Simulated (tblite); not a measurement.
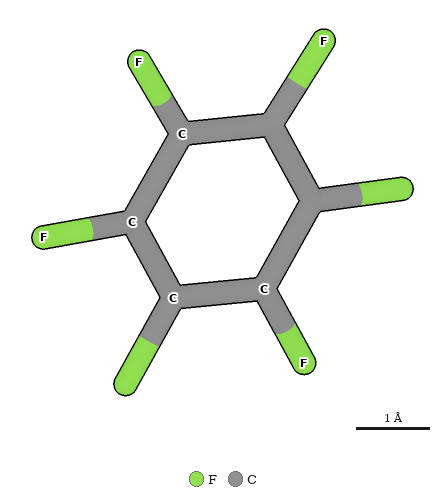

Fig. 1: The input geometry (stick view, seen at a tilt). Bond lengths as drawn: C–C 1.37 to 1.39 Å and C–F 1.34 to 1.37 Å.

## Run report: C6F6, geometry relaxation

C6F6 (hexafluorobenzene), computed with GFN2-xTB geometry optimisation, gas phase (tblite 0.8.0).

The input:
```
{"job": {"kind": "relax", "xc": "GFN2-xTB", "basis": "xTB"}, "charge": 0, "multiplicity": 1}
F     -0.359500     2.724900    -0.004400
C     -0.189500     1.375400    -0.012400
C     -1.261600     0.513300    -0.025300
F     -2.517700     1.041600    -0.063600
C     -1.084800    -0.859100    -0.020300
F     -2.201500    -1.632100    -0.056800
C      0.199000    -1.398000    -0.004400
F      0.333400    -2.733200     0.003300
C      1.265600    -0.539900     0.026000
F      2.553400    -0.991700     0.057000
C      1.088100     0.838400     0.022700
F      2.176300     1.659500     0.052100
```

The first line tells a small driver script what to run in tblite; the rest is the geometry in Å.

Run on 2 CPU threads, shared host.

Command:
```bash
OMP_NUM_THREADS=2 python <driver script> task.json out
```

Output:
```
step      E/eV     max force
  0   -1120.58045    2.121
  1   -1120.69034    1.050
  2   -1120.71459    0.241
  3   -1120.71987    0.253
  4   -1120.72708    0.178
  5   -1120.72918    0.153
  6   -1120.73174    0.125
  7   -1120.73313    0.104
  8   -1120.73381    0.051
  9   -1120.73399    0.044
 10   -1120.73410    0.035
 11   -1120.73420    0.027
 12   -1120.73426    0.018
 13   -1120.73429    0.012
 14   -1120.73431    0.009
```

Trajectory as extended XYZ (Å, eV, eV/Å), 9 of the 15 frames kept, from step=0 to step=14:
```
12
Properties=species:S:1:pos:R:3:forces:R:3 step=0 energy=-1120.58045
F    -0.3595    2.7249   -0.0044    0.0640  -1.2150  -0.0390
C    -0.1895    1.3754   -0.0124    0.4730   1.4500   0.1170
C    -1.2616    0.5133   -0.0253   -1.6730   0.6640  -0.1090
F    -2.5177    1.0416   -0.0636    0.9840  -0.5690   0.0570
C    -1.0848   -0.8591   -0.0203   -1.1590  -0.4660  -0.1180
F    -2.2015   -1.6321   -0.0568    1.0680   0.3750   0.0600
C     0.1990   -1.3980   -0.0044   -0.8570  -1.1660   0.0650
F     0.3334   -2.7332    0.0033    0.1670   0.5700  -0.0180
C     1.2656   -0.5399    0.0260    2.1180   0.1100   0.0350
F     2.5534   -0.9917    0.0570   -1.1650   0.1480  -0.0310
C     1.0881    0.8384    0.0227    0.9950   0.9040   0.0140
F     2.1763    1.6595    0.0521   -1.0160  -0.8040  -0.0320
12
Properties=species:S:1:pos:R:3:forces:R:3 step=2 energy=-1120.71459
F    -0.3592    2.7084   -0.0052   -0.0080  -0.1610  -0.0230
C    -0.1837    1.3883   -0.0098    0.0680  -0.0840   0.0690
C    -1.2778    0.5248   -0.0273    0.0170   0.1120  -0.0480
F    -2.5068    1.0335   -0.0626   -0.0150  -0.0640   0.0200
C    -1.0996   -0.8599   -0.0228   -0.0160   0.2270  -0.0630
F    -2.1857   -1.6298   -0.0557    0.2110  -0.1130   0.0260
C     0.1878   -1.4043   -0.0027   -0.0590   0.1700   0.0540
F     0.3379   -2.7281    0.0029    0.1200   0.1940  -0.0090
C     1.2873   -0.5374    0.0262   -0.0820   0.0200  -0.0100
F     2.5387   -0.9929    0.0566   -0.1620  -0.1760  -0.0080
C     1.0997    0.8480    0.0228   -0.0160  -0.0830  -0.0020
F     2.1626    1.6488    0.0516   -0.0600  -0.0420  -0.0080
12
Properties=species:S:1:pos:R:3:forces:R:3 step=4 energy=-1120.72708
F    -0.3595    2.6990   -0.0067    0.0270   0.0450  -0.0020
C    -0.1799    1.3827   -0.0052   -0.0400   0.0890   0.0020
C    -1.2775    0.5323   -0.0306   -0.1530  -0.0540  -0.0120
F    -2.5090    1.0301   -0.0612   -0.0530   0.0590   0.0050
C    -1.1002   -0.8474   -0.0270   -0.0200  -0.1060  -0.0120
F    -2.1707   -1.6375   -0.0539    0.0810  -0.0460   0.0060
C     0.1831   -1.3920    0.0009    0.0020  -0.0620  -0.0040
F     0.3462   -2.7147    0.0023    0.0220   0.1630   0.0030
C     1.2827   -0.5367    0.0257    0.1120   0.0040   0.0130
F     2.5276   -1.0062    0.0560   -0.0840  -0.1570  -0.0070
C     1.0997    0.8438    0.0228    0.0680   0.0420   0.0150
F     2.1589    1.6460    0.0510    0.0390   0.0220  -0.0050
12
Properties=species:S:1:pos:R:3:forces:R:3 step=5 energy=-1120.72918
F    -0.3591    2.6978   -0.0071    0.0290   0.0810   0.0030
C    -0.1799    1.3822   -0.0041   -0.0470   0.0510  -0.0140
C    -1.2793    0.5331   -0.0316   -0.1130  -0.0410   0.0000
F    -2.5107    1.0304   -0.0608   -0.0560   0.0700   0.0010
C    -1.1005   -0.8457   -0.0283    0.0000  -0.1130   0.0020
F    -2.1660   -1.6403   -0.0534    0.0100  -0.0650  -0.0010
C     0.1822   -1.3893    0.0017    0.0180  -0.0100  -0.0170
F     0.3486   -2.7092    0.0023    0.0120   0.0560   0.0060
C     1.2827   -0.5364    0.0257    0.0900   0.0060   0.0150
F     2.5239   -1.0122    0.0557   -0.0280  -0.1500  -0.0060
C     1.1006    0.8432    0.0230    0.0300   0.0780   0.0150
F     2.1588    1.6459    0.0508    0.0560   0.0380  -0.0040
12
Properties=species:S:1:pos:R:3:forces:R:3 step=7 energy=-1120.73313
F    -0.3570    2.6995   -0.0077    0.0110   0.0390   0.0080
C    -0.1824    1.3824   -0.0029   -0.0090  -0.0260  -0.0290
C    -1.2863    0.5334   -0.0332    0.0290   0.0220   0.0180
F    -2.5170    1.0344   -0.0600   -0.0090   0.0340  -0.0050
C    -1.1016   -0.8460   -0.0304   -0.0120  -0.0070   0.0210
F    -2.1576   -1.6507   -0.0525   -0.0660  -0.0760  -0.0100
C     0.1824   -1.3826    0.0022    0.0180   0.0540  -0.0260
F     0.3542   -2.6985    0.0025    0.0080  -0.1030   0.0070
C     1.2856   -0.5342    0.0267   -0.0060   0.0240   0.0090
F     2.5165   -1.0322    0.0550    0.0430  -0.0640  -0.0010
C     1.1028    0.8456    0.0243   -0.0240   0.0520   0.0080
F     2.1617    1.6482    0.0501    0.0170   0.0530   0.0000
12
Properties=species:S:1:pos:R:3:forces:R:3 step=9 energy=-1120.73399
F    -0.3559    2.7014   -0.0074   -0.0010  -0.0120   0.0030
C    -0.1834    1.3829   -0.0041    0.0230  -0.0100  -0.0110
C    -1.2877    0.5335   -0.0327    0.0170   0.0100   0.0100
F    -2.5183    1.0370   -0.0601    0.0250   0.0090  -0.0020
C    -1.1032   -0.8472   -0.0298   -0.0080  -0.0030   0.0110
F    -2.1583   -1.6556   -0.0528   -0.0040  -0.0150  -0.0060
C     0.1832   -1.3812    0.0010   -0.0190   0.0000  -0.0090
F     0.3554   -2.6993    0.0029    0.0040  -0.0080   0.0020
C     1.2871   -0.5326    0.0273   -0.0110  -0.0110   0.0000
F     2.5162   -1.0389    0.0548   -0.0080   0.0020   0.0010
C     1.1034    0.8481    0.0249    0.0050   0.0010  -0.0010
F     2.1628    1.6512    0.0500   -0.0230   0.0370   0.0010
12
Properties=species:S:1:pos:R:3:forces:R:3 step=10 energy=-1120.73410
F    -0.3559    2.7014   -0.0073    0.0000  -0.0150   0.0010
C    -0.1830    1.3828   -0.0046    0.0140  -0.0010  -0.0040
C    -1.2873    0.5336   -0.0323    0.0030  -0.0080   0.0050
F    -2.5177    1.0375   -0.0602    0.0230   0.0110  -0.0010
C    -1.1036   -0.8474   -0.0293   -0.0060  -0.0070   0.0060
F    -2.1589   -1.6564   -0.0531    0.0100   0.0010  -0.0040
C     0.1829   -1.3813    0.0005   -0.0140  -0.0140  -0.0020
F     0.3555   -2.7000    0.0030    0.0000   0.0190   0.0010
C     1.2870   -0.5326    0.0274   -0.0040  -0.0100  -0.0020
F     2.5163   -1.0392    0.0548   -0.0190   0.0060   0.0010
C     1.1036    0.8484    0.0250    0.0150  -0.0100  -0.0030
F     2.1623    1.6525    0.0500   -0.0230   0.0270   0.0010
12
Properties=species:S:1:pos:R:3:forces:R:3 step=12 energy=-1120.73426
F    -0.3557    2.7006   -0.0071    0.0020  -0.0100  -0.0030
C    -0.1819    1.3822   -0.0054   -0.0060  -0.0040   0.0080
C    -1.2864    0.5335   -0.0315   -0.0080  -0.0150  -0.0030
F    -2.5159    1.0391   -0.0603    0.0090   0.0130   0.0020
C    -1.1046   -0.8478   -0.0285    0.0060  -0.0110  -0.0040
F    -2.1589   -1.6580   -0.0536    0.0060   0.0130   0.0000
C     0.1820   -1.3814   -0.0001    0.0040  -0.0050   0.0090
F     0.3558   -2.6999    0.0032   -0.0040   0.0170  -0.0020
C     1.2864   -0.5329    0.0274    0.0070   0.0010  -0.0040
F     2.5153   -1.0403    0.0548   -0.0110   0.0000   0.0010
C     1.1045    0.8484    0.0249    0.0030  -0.0020  -0.0050
F     2.1606    1.6560    0.0501   -0.0090   0.0040   0.0010
12
Properties=species:S:1:pos:R:3:forces:R:3 step=14 energy=-1120.73431
F    -0.3555    2.6998   -0.0072   -0.0010  -0.0040  -0.0020
C    -0.1818    1.3816   -0.0052   -0.0050  -0.0060   0.0050
C    -1.2864    0.5329   -0.0315    0.0000  -0.0010  -0.0020
F    -2.5151    1.0403   -0.0602    0.0000   0.0070   0.0020
C    -1.1046   -0.8482   -0.0284    0.0020   0.0020  -0.0030
F    -2.1586   -1.6582   -0.0537   -0.0060   0.0020   0.0000
C     0.1819   -1.3812    0.0002    0.0060   0.0050   0.0050
F     0.3560   -2.6992    0.0032    0.0000  -0.0060  -0.0010
C     1.2864   -0.5328    0.0272    0.0030   0.0040  -0.0020
F     2.5145   -1.0413    0.0549    0.0070  -0.0040   0.0010
C     1.1048    0.8483    0.0247   -0.0040   0.0020  -0.0020
F     2.1596    1.6574    0.0502   -0.0020   0.0000   0.0000
```

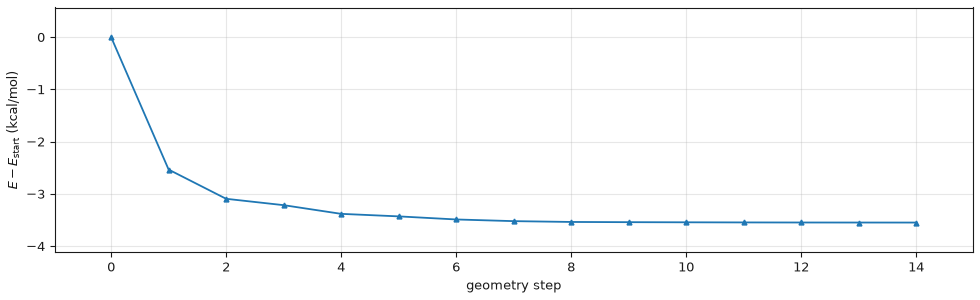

Fig. 2: Progress of the relaxation, step by step (steps are counted from 0).

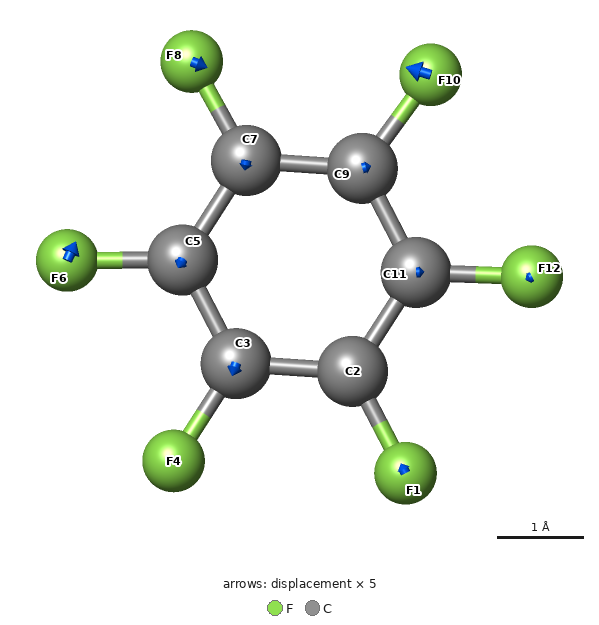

Fig. 3: The starting structure with the displacements as blue arrows, magnified 5 times (ball-and-stick view, seen on its broad side). The two geometries are laid on each other by the best rigid fit. F10 moves most after the best rigid fit: 0.063 Å. Largest moves by element: F 0.063 Å, C 0.032 Å. Distances before and after: C9–F10 1.365 → 1.329 Å, C11–F12 1.364 → 1.330 Å, C7–C9 1.369 → 1.393 Å, C2–C3 1.376 → 1.393 Å. Among the angles that change: C3–C5–F6 117.3° → 120.0°, F6–C5–C7 122.5° → 120.0°. The energy falls by 3.55 kcal/mol in 14 geometry steps. The largest force component goes from 2.1 to 0.007 eV/Å. (Atoms are counted from 1 in the order of the input.)

Summary:

| quantity | value |
| --- | --- |
| outcome | converged |
| total energy | −1120.7343 eV |
| peak memory | 0.18 GiB |

Cost: the GFN2-xTB geometry optimisation behind this (12 atoms in its input) took 0.09 s of wall time on 2 threads of Intel Xeon Platinum 8581C. The machine was shared with other jobs, which can slow a run.
